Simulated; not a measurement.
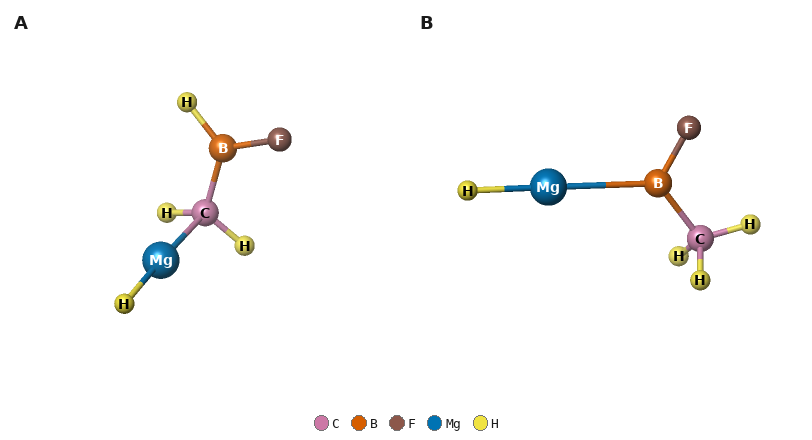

2 stationary structures of one formula. Geometries: PBE0-D4/def2-TZVP. Electronic energies: PBE-D4/def2-TZVPP, without zero-point energy. No frequency run is at hand to confirm each as a minimum. Each is one conformer, not always the lowest.

### Which structure is the most stable?

A is lowest (C1); B lies 17.5 kcal/mol above it.

Cost: of two timed runs behind this (PBE-D4/def2-TZVPP; inputs of 8 atoms), the shorter took 2.1 s of wall time and the longer 2.3 s, on 2 threads of Arm Neoverse V1. The hosts were shared, and the program was a development build.
